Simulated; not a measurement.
# Dielectric response of NaCl (001) films, part 2 of 5

How well do thin rocksalt NaCl (001) films screen a perpendicular field?

Plane-wave DFT, PBEsol, built-in PAW (the session's first sound run).

So far. Step 2 (Relaxing the film, 6 atoms, units 3): The gap is 5.00 eV, with the valence edge 6.69 eV and the conduction edge 1.69 eV under the upper vacuum level.

## Step 3: Single point on the relaxed film, 6 atoms, units 3

The film was relaxed beforehand; a single point on the relaxed positions gives its levels and potential.

Input file input.yaml:

```yaml
crystal:
  lattice:
    - [3.98808225, 0.0, 0.0]
    - [0.0, 3.98808225, 0.0]
    - [0.0, 0.0, 23.64]
  atoms:
    - { symbol: Na, position: [0.5, 0.5, 0.384175674] }
    - { symbol: Cl, position: [0.0, 0.0, 0.3804862803] }
    - { symbol: Na, position: [0.0, 0.0, 0.5000000007] }
    - { symbol: Cl, position: [0.5, 0.5, 0.4999999991] }
    - { symbol: Na, position: [0.5, 0.5, 0.6158243271] }
    - { symbol: Cl, position: [0.0, 0.0, 0.6195137188] }
kpoints:
  mp_grid: { grid: [8, 8, 1] }
hamiltonian:
  xc: pbesol
scf:
  occupations: { method: fixed }
  convergence: { dr2_threshold: 1.0e-09 }
efield:
  axis: 3
  dipole_correction: true
  ramp_position: 0.97
  ramp_width: 0.06
output:
  eigenvalues: true
  write_potential: true
  write_density: true
  volumetric_format: npy
```

Started as:

```sh
$ dft run input.yaml --threads 4 --pin off --max-ram 12288MiB --backend cpu --events-out ev --progress --plain --runs-dir out
```

Numbers of over 12 decimals in the logs are rounded to 6 here.

Output:

```text
[...]
Crystal: 6 atoms, lattice volume = 375.989 Å³
Basis set: ecut = 420 eV, 7399 PW (Γ)
Bands: 30, of which v1, the nominal top of the filled ones, is band 24 counted from 1 (23 counted from 0)
Symmetry: 8 space group operations
k-points: 15 of 64
[...]
SCF iter   1: F=—  HF=-7620.519380 eV  |F-HF|=—  |Δ(HF+E_count)|=         —  Δρ=2.07e-3  dr2=2.34e-2  ethr=1.77e-3  p=0.000 e·Å  D=1.90e-8 V/Å  ΔV_dip=-0.00 eV  dr2_dipole=4.87e-10  V_vac-E_F(+/−)=6.83/6.83 eV  ⟨swp⟩=5.5  Hψ=1837  notcnv=0  defer=53
[...]
SCF iter   8: F=-7620.512271 eV  HF=-7620.512271 eV  |F-HF|=1.89e-10  |Δ(HF+E_count)|=   6.64e-9  Δρ=2.02e-7  dr2=1.00e-10  ethr=2.08e-12  p=-0.000 e·Å  D=-3.56e-8 V/Å  ΔV_dip=0.00 eV  dr2_dipole=2.25e-14  V_vac-E_F(+/−)=6.69/6.69 eV  ⟨swp⟩=13.7  Hψ=2182  notcnv=0
SCF 1 converged in 8 iterations: F = -7620.512271 eV  dr2 = 1.00e-10
[...]
WARN: The output density's exchange-correlation potential varies sharply where the density is thin. Do not read a vacuum level from v_tot or v_xc, or from such a field of the output density. On a cell that repeats whose density bears no net charge and no dipole along the vacuum's axis use v_es (v_loc + v_h of the components); under efield.dipole_correction with no amplitude use v_es + v_field, which holds any externa [...]
SCF converged after 8 iterations
Free energy (F): -7620.512271 eV
[...]
Internal energy: -7620.512271 eV  (E = F + TS)
E sigma→0 (E₀):  -7620.512271 eV
Fermi energy:    -3.913067 eV
Dipole field:    D = 0.000000 V/Å  (p = 0.000000 e·Å, saw-weighted, corrected)
Work function:   Φ+ = 6.6884 eV   Φ− = 6.6884 eV
[...]
--- Band table (eV; the first three rows and the last of 15) ---
  k-point 0: bands = [... 20 lower, -4.0500, -4.0500, -3.9131, -3.9131, 1.0836, 1.6610, 2.5964, 3.1016, ... 2 higher]
  k-point 1: bands = [... 20 lower, -4.1014, -4.0422, -3.9883, -3.9204, 1.3793, 1.8432, 2.7426, 3.2446, ... 2 higher]
  k-point 2: bands = [... 20 lower, -4.1886, -4.0365, -4.0230, -3.9430, 2.0822, 2.2883, 3.0967, 3.5780, ... 2 higher]
  k-point 14: bands = [... 20 lower, -4.6277, -4.6277, -4.2314, -4.1434, 3.4552, 3.9006, 4.0707, 4.3750, ... 2 higher]
```

Wall time 5.3 s (4 threads of Arm Neoverse V1, shared host); peak memory 0.66 GiB.

Numbers from this step:

```
gap on the k-mesh             : 4.997 eV
dipole along the normal       : 2.32e-7 e·Å
ionisation energy, upper face : 6.688 eV
```

Running mean over 2.82 Å of the planar mean; the ramp of the sawtooth is left out. The electron's electrostatic potential energy less the highest filled level by z:

| z (Å) | electron's electrostatic potential energy less the highest filled level (eV) |
| --- | --- |
| 4 | 6.69 |
| 6 | 6.66 |
| 8 | 2.20 |
| 10 | 0.946 |
| 12 | 0.991 |
| 14 | 1.00 |
| 16 | 3.74 |
| 18 | 6.68 |
| 20 | 6.69 |

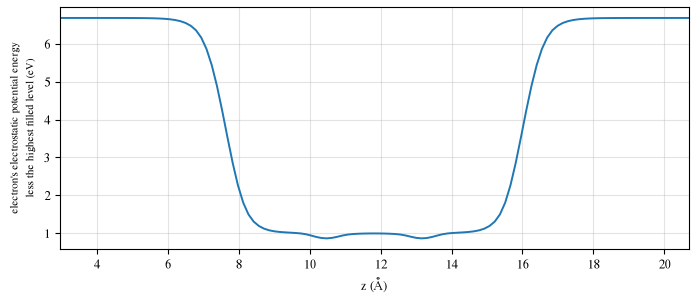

Electron's electrostatic potential energy less the highest filled level, plotted against z.

The gap is 5.00 eV, with the valence edge 6.69 eV and the conduction edge 1.69 eV under the upper vacuum level.

## Step 4: Single point, 6 atoms, units 3, field 0.1 V/Å

A sawtooth potential applies the field, turning back in the middle of the vacuum. With the dipole correction the typed value is the field outside the slab. The induced dipole is small, so the SCF threshold is tight.

Changes to input.yaml since step 3:

```diff
@@ -18,3 +18,3 @@
   occupations: { method: fixed }
-  convergence: { dr2_threshold: 1.0e-09 }
+  convergence: { dr2_threshold: 1.0e-10 }
 efield:
@@ -22,6 +22,6 @@
   dipole_correction: true
-  ramp_position: 0.97
-  ramp_width: 0.06
+  ramp_position: 0.9695
+  ramp_width: 0.0611
+  amplitude: 0.1
 output:
-  eigenvalues: true
   write_potential: true
```

Output:

```text
[...]
Crystal: 6 atoms, lattice volume = 375.989 Å³
Basis set: ecut = 420 eV, 7399 PW (Γ)
Bands: 30, of which v1, the nominal top of the filled ones, is band 24 counted from 1 (23 counted from 0)
Symmetry: 8 space group operations
k-points: 15 of 64
[...]
SCF iter   1: F=—  HF=-7621.340263 eV  |F-HF|=—  |Δ(HF+E_count)|=         —  Δρ=1.63e-2  dr2=2.52e0  ethr=3.10e-3  p=0.074 e·Å  D=3.55e-2 V/Å  ΔV_dip=-0.84 eV  dr2_dipole=9.53e-4  V_vac-E_F(+/−)=10.35/9.03 eV  ⟨swp⟩=5.3  Hψ=1728  notcnv=0  defer=49
[...]
SCF iter  10: F=-7620.514640 eV  HF=-7620.514640 eV  |F-HF|=3.27e-11  |Δ(HF+E_count)|=  7.97e-10  Δρ=7.31e-8  dr2=2.10e-11  ethr=1.00e-12  p=0.047 e·Å  D=2.28e-2 V/Å  ΔV_dip=-0.54 eV  dr2_dipole=9.31e-14  V_vac-E_F(+/−)=7.42/5.80 eV  ⟨swp⟩=12.0  Hψ=2079  notcnv=0
SCF 1 converged in 10 iterations: F = -7620.514640 eV  dr2 = 2.10e-11
[...]
SCF converged after 10 iterations
[...]
Free energy (F): -7620.514640 eV
[...]
Internal energy: -7620.514640 eV  (E = F + TS)
E sigma→0 (E₀):  -7620.514640 eV
Fermi energy:    -3.864350 eV
Dipole field:    D = 0.022803 V/Å  (p = 0.047380 e·Å, saw-weighted, corrected)
Work function:   not extracted (applied field tilts the vacuum); planar V_es + V_field profile in the machine report
[...]
--- Band table (eV; the first three rows and the last of 15) ---
  k-point 0: bands = [... 20 lower, -4.0913, -4.0628, -3.8644, -3.8644, 1.0403, 1.6697, 2.4081, 2.9740, ... 2 higher]
  k-point 1: bands = [... 20 lower, -4.0878, -4.0730, -3.9677, -3.8675, 1.3216, 1.8645, 2.5676, 3.1080, ... 2 higher]
  k-point 2: bands = [... 20 lower, -4.1968, -4.0837, -4.0102, -3.8759, 1.9638, 2.3710, 2.9916, 3.3755, ... 2 higher]
  k-point 14: bands = [... 20 lower, -4.6056, -4.6056, -4.3067, -4.0693, 3.4207, 3.9315, 4.0689, 4.3663, ... 2 higher]
```

Run time: 5.6 s. Hardware: 4 threads; peak memory 0.64 GiB.

Numbers from this step:

```
gap on the k-mesh       : 4.905 eV
dipole along the normal : 0.04738 e·Å
```

The dipole is 0.0474 e·Å, and the gap on the mesh 4.905 eV.

## Step 5: Single point, 6 atoms, units 3, field -0.1 V/Å

Changes to input.yaml since step 4:

```diff
@@ -24,3 +24,3 @@
   ramp_width: 0.0611
-  amplitude: 0.1
+  amplitude: -0.1
 output:
```

Output:

```text
[...]
Crystal: 6 atoms, lattice volume = 375.989 Å³
Basis set: ecut = 420 eV, 7399 PW (Γ)
Bands: 30, of which v1, the nominal top of the filled ones, is band 24 counted from 1 (23 counted from 0)
Symmetry: 8 space group operations
k-points: 15 of 64
[...]
k-point 0: bands = [... 20 lower, -4.0911, -4.0626, -3.8642, -3.8642, 1.0405, 1.6699, 2.4081, 2.9740, ... 2 higher]
  k-point 1: bands = [... 20 lower, -4.0876, -4.0728, -3.9676, -3.8674, 1.3217, 1.8646, 2.5676, 3.1080, ... 2 higher]
  k-point 2: bands = [... 20 lower, -4.1966, -4.0835, -4.0100, -3.8757, 1.9640, 2.3712, 2.9917, 3.3755, ... 2 higher]
  k-point 14: bands = [... 20 lower, -4.6054, -4.6054, -4.3065, -4.0691, 3.4209, 3.9316, 4.0691, 4.3665, ... 2 higher]
[key lines of the parts left out:]
SCF converged after 10 iterations
Free energy (F): -7620.514640 eV
Fermi energy:    -3.864168 eV
Dipole field:    D = -0.022803 V/Å  (p = -0.047381 e·Å, saw-weighted, corrected)
```

Wall time 6.4 s (4 threads); peak memory 0.64 GiB.

The dipole is -0.0474 e·Å, and the gap on the mesh 4.905 eV.

## Step 6: Response with the atoms held, 6 atoms, units 3

This step: plane-wave DFT, PBEsol, built-in PAW; response to a field along the normal, atoms held.

The two fields give this film's response with the atoms held: the electronic part.

This step gave:

| Quantity | Value |
| --- | --- |
| equivalent conductor thickness p/(ε₀AE) | 5.391 Å |
| distance between the outer atoms | 5.651 Å |
| thickness | 8.46 Å |

Local field over the applied field, running mean. From the potentials at -0.1 and 0.1 V/Å; running mean over 2.82 Å, taken twice. The local field over applied field by z:

| z (Å) | local field over applied field |
| --- | --- |
| 5 | 0.988 |
| 6 | 0.930 |
| 7 | 0.784 |
| 8 | 0.589 |
| 9 | 0.440 |
| 10 | 0.386 |
| 11 | 0.386 |
| 12 | 0.389 |
| 13 | 0.384 |
| 14 | 0.396 |
| 15 | 0.483 |
| 16 | 0.658 |
| 17 | 0.846 |
| 18 | 0.960 |
| 19 | 0.994 |

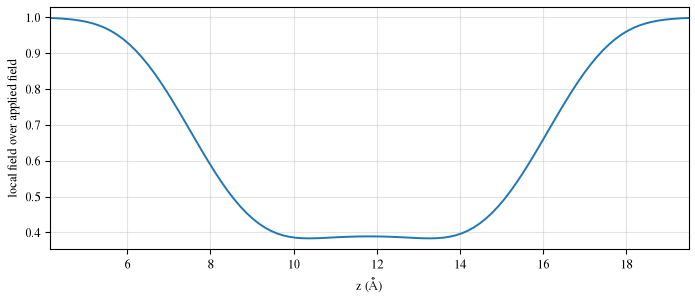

Local field over applied field against z.

The induced electron density oscillates, so the rows of the table below give means over windows of 1 Å about each position, cut where the curve ends. Its maxima inside the range that stand out by 2 % of the span (Å: e/Å³ per V/Å): 8.1: 0.00321, 11.1: 0.00221, 13.9: 0.00240. Its minima: 9.8: -0.00240, 12.6: -0.00221, 15.5: -0.00321.

Electrons, planar mean, per unit field. The induced electron density by z; means over each step:

| z (Å) | induced electron density (e/Å³ per V/Å) |
| --- | --- |
| 5 | 1.5e-5 |
| 6 | 1.4e-4 |
| 7 | 0.00101 |
| 8 | 0.00275 |
| 9 | 7.4e-5 |
| 10 | -0.00156 |
| 11 | 0.00161 |
| 12 | -6.1e-4 |
| 13 | -7.6e-4 |
| 14 | 0.00169 |
| 15 | -0.00139 |
| 16 | -0.00237 |
| 17 | -5.2e-4 |
| 18 | -6.4e-5 |
| 19 | -6.2e-6 |

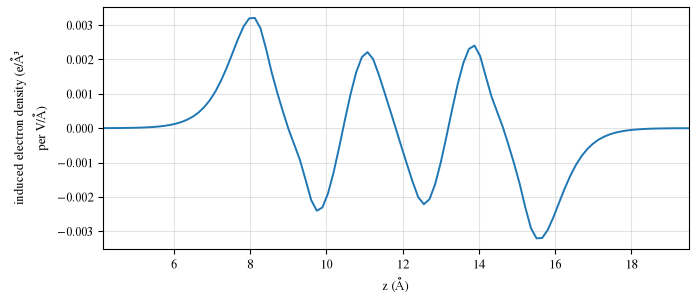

Induced electron density against z.

By hand: between -0.1 and 0.1 V/Å the dipole changes by 0.09476 e·Å, a slope of 0.4738 e·Å²/V. A perfect conductor of thickness t has p = ε₀AEt, so t = 180.95 × 0.4738 / 15.905 = 5.39 Å (e/ε₀ = 180.95 V·Å, A in Å²).

The induced dipole is that of a conductor 5.39 Å thick.

## Step 7: Relaxing in the field, 6 atoms, field 0.05 V/Å

This step: plane-wave DFT, PBEsol, built-in PAW.

Now the atoms may follow the field. A weak field makes forces of meV/Å to tens of meV/Å, so the force tolerance is set well below the usual one.

Changes to input.yaml since step 5:

```diff
@@ -22,5 +22,8 @@
   dipole_correction: true
-  ramp_position: 0.9695
-  ramp_width: 0.0611
-  amplitude: -0.1
+  ramp_position: 0.97
+  ramp_width: 0.06
+  amplitude: 0.05
+relax:
+  f_tol: 0.0006
+  max_steps: 70
 output:
```

Output:

```text
[...]
Crystal: 6 atoms, lattice volume = 375.989 Å³
Basis set: ecut = 420 eV, 7399 PW (Γ), exchange–correlation on 54×54×320 points (8 copies of the dense FFT grid, shifted against one another)
Bands: 30, of which v1, the nominal top of the filled ones, is band 24 counted from 1 (23 counted from 0)
Symmetry: 8 space group operations
k-points: 15 of 64
[...]
SCF iter   1: F=—  HF=-7621.337823 eV  |F-HF|=—  |Δ(HF+E_count)|=         —  Δρ=1.63e-2  dr2=2.52e0  ethr=3.10e-3  p=0.037 e·Å  D=1.78e-2 V/Å  ΔV_dip=-0.42 eV  dr2_dipole=2.39e-4  V_vac-E_F(+/−)=10.04/9.38 eV  ⟨swp⟩=5.3  Hψ=1753  notcnv=0  defer=50
[...]
SCF iter  10: F=-7620.513041 eV  HF=-7620.513041 eV  |F-HF|=2.55e-11  |Δ(HF+E_count)|=   1.71e-9  Δρ=6.83e-8  dr2=1.55e-11  ethr=1.00e-12  p=0.024 e·Å  D=1.14e-2 V/Å  ΔV_dip=-0.27 eV  dr2_dipole=8.43e-15  V_vac-E_F(+/−)=7.06/6.25 eV  ⟨swp⟩=4.9  Hψ=2248  notcnv=0
SCF 1 converged in 10 iterations: F = -7620.513041 eV  dr2 = 1.55e-11
[...]
relax step   1: F+E_penalty+E_count = -7620.51304100 eV  Δ(F+E_penalty+E_count) = +0.000e0 eV  max|allowed force component| = 2.203e-2 eV/Å  Δτ_max = 0.0000 Å  (10 SCF iters, accepted)
[...]
SCF iter   8: F=-7620.513274 eV  HF=-7620.513274 eV  |F-HF|=4.55e-11  |Δ(HF+E_count)|=  2.01e-10  Δρ=2.20e-8  dr2=2.04e-12  ethr=1.00e-12  p=0.036 e·Å  D=1.71e-2 V/Å  ΔV_dip=-0.40 eV  dr2_dipole=6.11e-14  V_vac-E_F(+/−)=7.01/6.33 eV  ⟨swp⟩=6.0  Hψ=1880  notcnv=0
SCF 2 converged in 8 iterations: F = -7620.513274 eV  dr2 = 2.04e-12
relax step   2: F+E_penalty+E_count = -7620.51327420 eV  Δ(F+E_penalty+E_count) = -2.332e-4 eV  max|allowed force component| = 8.702e-3 eV/Å  Δτ_max = 0.0081 Å  (8 SCF iters, accepted)
SCF iter   1: F=—  HF=-7620.513213 eV  |F-HF|=—  |Δ(HF+E_count)|=         —  Δρ=3.62e-5  dr2=2.74e-5  ethr=9.82e-7  p=0.036 e·Å  D=1.71e-2 V/Å  ΔV_dip=-0.40 eV  dr2_dipole=6.88e-7  V_vac-E_F(+/−)=7.01/6.33 eV  ⟨swp⟩=2.6  Hψ=873  notcnv=0  defer=60
[...]
SCF iter   6: F=-7620.513307 eV  HF=-7620.513307 eV  |F-HF|=1.85e-10  |Δ(HF+E_count)|=  6.55e-10  Δρ=1.00e-7  dr2=2.05e-11  ethr=1.00e-12  p=0.034 e·Å  D=1.65e-2 V/Å  ΔV_dip=-0.39 eV  dr2_dipole=7.72e-14  V_vac-E_F(+/−)=7.02/6.33 eV  ⟨swp⟩=6.0  Hψ=2057  notcnv=0
SCF 3 converged in 6 iterations: F = -7620.513307 eV  dr2 = 2.05e-11
relax step   3: F+E_penalty+E_count = -7620.51330749 eV  Δ(F+E_penalty+E_count) = -3.329e-5 eV  max|allowed force component| = 1.088e-3 eV/Å  Δτ_max = 0.0030 Å  (6 SCF iters, accepted)
SCF iter   1: F=—  HF=-7620.513308 eV  |F-HF|=—  |Δ(HF+E_count)|=         —  Δρ=3.06e-6  dr2=1.65e-7  ethr=1.23e-9  p=0.034 e·Å  D=1.65e-2 V/Å  ΔV_dip=-0.39 eV  dr2_dipole=3.87e-9  V_vac-E_F(+/−)=7.02/6.33 eV  ⟨swp⟩=2.0  Hψ=825  notcnv=0  defer=36
[...]
SCF iter   4: F=-7620.513308 eV  HF=-7620.513308 eV  |F-HF|=3.46e-11  |Δ(HF+E_count)|=   1.70e-9  Δρ=9.55e-8  dr2=2.02e-11  ethr=1.00e-12  p=0.034 e·Å  D=1.65e-2 V/Å  ΔV_dip=-0.39 eV  dr2_dipole=4.49e-14  V_vac-E_F(+/−)=7.02/6.33 eV  ⟨swp⟩=4.9  Hψ=2189  notcnv=0
SCF 4 converged in 4 iterations: F = -7620.513308 eV  dr2 = 2.02e-11
relax step   4: F+E_penalty+E_count = -7620.51330770 eV  Δ(F+E_penalty+E_count) = -2.096e-7 eV  max|allowed force component| = 2.344e-4 eV/Å  Δτ_max = 0.0002 Å  (4 SCF iters, accepted)
NSCF: frozen V_eff on 15 k-points
the search or the solves at the SCF's close seem to have found levels that the self-consistency loop had missed (the run counts 2). By its estimate they hold under 1e-12 electrons; where the run keeps them, the occupations were computed again with them
SCF converged after 4 iterations
[...]
Free energy (F): -7620.513308 eV
[...]
Internal energy: -7620.513308 eV  (E = F + TS)
E sigma→0 (E₀):  -7620.513308 eV
Fermi energy:    -3.912361 eV
Dipole field:    D = 0.016516 V/Å  (p = 0.034318 e·Å, saw-weighted, corrected)
Work function:   not extracted (applied field tilts the vacuum); planar V_es + V_field profile in the machine report
[...]
--- Forces (eV/Å), atoms counted from 1 ---
  atom   1  Na    -0.00000000     0.00000000    -0.00008768
  atom   2  Cl    -0.00000000     0.00000000    -0.00009847
  atom   3  Na     0.00000000     0.00000000     0.00023619
  atom   4  Cl     0.00000000     0.00000000     0.00015862
  atom   5  Na     0.00000000     0.00000000    -0.00009613
  atom   6  Cl    -0.00000000     0.00000000    -0.00010204
  max |Σ_I F_I| component: 1.05e-5 eV/Å
--- Band table (eV; the first three rows and the last of 15) ---
  k-point 0: bands = [... 20 lower, -4.0525, -4.0525, -3.9124, -3.9124, 1.0797, 1.6597, 2.5758, 3.0654, ... 2 higher]
  k-point 1: bands = [... 20 lower, -4.1019, -4.0449, -3.9890, -3.9195, 1.3743, 1.8428, 2.7244, 3.2115, ... 2 higher]
  k-point 2: bands = [... 20 lower, -4.1902, -4.0370, -4.0269, -3.9407, 2.0703, 2.2948, 3.0868, 3.5418, ... 2 higher]
  k-point 14: bands = [... 20 lower, -4.6284, -4.6284, -4.2355, -4.1407, 3.4527, 3.9010, 4.0686, 4.3729, ... 2 higher]
--- Relaxed structure (4 steps of the walk, 4 accepted, 0 SCFs on fresh bases) ---
  F+E_penalty+E_count = -7620.51330770 eV   max|allowed force component| = 2.344e-4 eV/Å
  atoms:
    - { symbol: Na, position: [0.5, 0.5, 0.384413] }
    - { symbol: Cl, position: [0, 0.0, 0.380235] }
    - { symbol: Na, position: [0, 0.0, 0.500096] }
    - { symbol: Cl, position: [0.5, 0.5, 0.499953] }
    - { symbol: Na, position: [0.5, 0.5, 0.616029] }
    - { symbol: Cl, position: [0, 0.0, 0.619275] }
```

The job ended after 13 s (4 threads; peak memory 0.62 GiB; 51 s of CPU time).

Step by step:

| step | energy less that of the first step (eV) | largest force component (eV/Å) |
| --- | --- | --- |
| 1 | 0.0000 | 0.0220 |
| 2 | -0.0002 | 0.0087 |
| 3 | -0.0003 | 0.0011 |
| 4 | -0.0003 | 0.0002 |

Forces are held to the 8 operations that the run works with; a distortion that breaks them can't arise in this run.

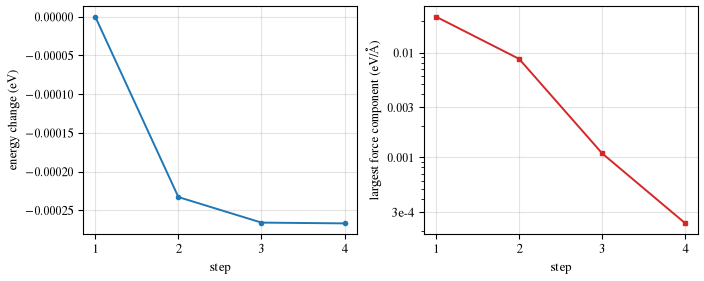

Energy and largest force along the relaxation.

The relaxed structure:

```xyz
6
Lattice="3.9881 0.0000 0.0000 0.0000 3.9881 0.0000 0.0000 0.0000 23.6400" Properties=species:S:1:pos:R:3
Na    1.9940    1.9940    9.0875
Cl    0.0000    0.0000    8.9887
Na    0.0000    0.0000   11.8223
Cl    1.9940    1.9940   11.8189
Na    1.9940    1.9940   14.5629
Cl    0.0000    0.0000   14.6397
```

This step gave:

| Quantity | Value |
| --- | --- |
| gap on the k-mesh | 4.992 eV |
| dipole along the normal | 0.03432 e·Å |

The relaxation took 4 steps and lowered the energy by 2.7e-4 eV; the largest force on the free atoms ends at 2.3e-4 eV/Å.

The dipole is 0.0343 e·Å, and the gap on the mesh 4.992 eV.

## Step 8: Relaxing in the field, 6 atoms, field -0.05 V/Å

The opposite sign, again from the field-free geometry; the difference of the two cancels what relaxes without a field.

Changes to input.yaml since step 7:

```diff
@@ -24,3 +24,3 @@
   ramp_width: 0.06
-  amplitude: 0.05
+  amplitude: -0.05
 relax:
```

Output:

```text
[...]
Crystal: 6 atoms, lattice volume = 375.989 Å³
Basis set: ecut = 420 eV, 7399 PW (Γ), exchange–correlation on 54×54×320 points (8 copies of the dense FFT grid, shifted against one another)
Bands: 30, of which v1, the nominal top of the filled ones, is band 24 counted from 1 (23 counted from 0)
Symmetry: 8 space group operations
k-points: 15 of 64
[...]
--- Relaxed structure (4 steps of the walk, 4 accepted, 0 SCFs on fresh bases) ---
  F+E_penalty+E_count = -7620.51330770 eV   max|allowed force component| = 2.345e-4 eV/Å
  atoms:
    - { symbol: Na, position: [0.5, 0.5, 0.383971] }
    - { symbol: Cl, position: [0, 0.0, 0.380725] }
    - { symbol: Na, position: [0, 0.0, 0.499904] }
    - { symbol: Cl, position: [0.5, 0.5, 0.500047] }
    - { symbol: Na, position: [0.5, 0.5, 0.615587] }
    - { symbol: Cl, position: [0, 0.0, 0.619765] }
[key lines of the parts left out:]
SCF converged after 4 iterations
Free energy (F): -7620.513308 eV
Fermi energy:    -3.912361 eV
Dipole field:    D = -0.016516 V/Å  (p = -0.034318 e·Å, saw-weighted, corrected)
```

The job ended after 13 s (4 threads; peak memory 0.62 GiB; 49 s of CPU time).

Step by step:

| step | energy less that of the first step (eV) | largest force component (eV/Å) |
| --- | --- | --- |
| 1 | 0.0000 | 0.0220 |
| 2 | -0.0002 | 0.0087 |
| 3 | -0.0003 | 0.0011 |
| 4 | -0.0003 | 0.0002 |

Forces are held to the 8 operations that the run works with; a distortion that breaks them can't arise in this run.

The relaxed structure:

```xyz
6
Lattice="3.9881 0.0000 0.0000 0.0000 3.9881 0.0000 0.0000 0.0000 23.6400" Properties=species:S:1:pos:R:3
Na    1.9940    1.9940    9.0771
Cl    0.0000    0.0000    9.0003
Na    0.0000    0.0000   11.8177
Cl    1.9940    1.9940   11.8211
Na    1.9940    1.9940   14.5525
Cl    0.0000    0.0000   14.6513
```

The relaxation took 4 steps and lowered the energy by 2.7e-4 eV; the largest force on the free atoms ends at 2.3e-4 eV/Å.

The dipole is -0.0343 e·Å, and the gap on the mesh 4.992 eV.

## Step 9: Response with the atoms relaxed, 6 atoms, units 3

This step: plane-wave DFT, PBEsol, built-in PAW; response to a field along the normal, atoms relaxed.

The two relaxed runs give the static response.

Numbers from this step:

```
equivalent conductor thickness p/(ε₀AE) : 7.809 Å
```

Local field over the applied field, running mean. From the potentials at -0.05 and 0.05 V/Å; running mean over 2.82 Å, taken twice. Local field over applied field against z:

| z (Å) | local field over applied field |
| --- | --- |
| 5 | 0.980 |
| 6 | 0.852 |
| 7 | 0.663 |
| 8 | 0.382 |
| 9 | 0.234 |
| 10 | 0.117 |
| 11 | 0.148 |
| 12 | 0.106 |
| 13 | 0.145 |
| 14 | 0.142 |
| 15 | 0.306 |
| 16 | 0.479 |
| 17 | 0.743 |
| 18 | 0.903 |
| 19 | 0.992 |

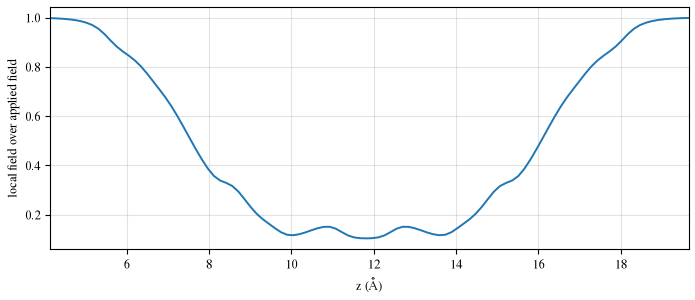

Local field over applied field, plotted against z.

The induced dipole is that of a conductor 7.81 Å thick.

[end of part 2 of 5]

[Logs are printed without paths, hosts, clocks, repeated set-up lines and the standing remarks that a program may print on its own settings, such as how far it seeks lower states.]

[Hosts, paths, dates, database ids (printed as entryN), source tags and the programs' standing remarks are cut or masked in the printed files.]

[Maps of the electrostatic potential energy from the program leave out the sawtooth potential of an applied field or a dipole correction, so their vacuum need not be flat; planar profiles and work functions include it.]
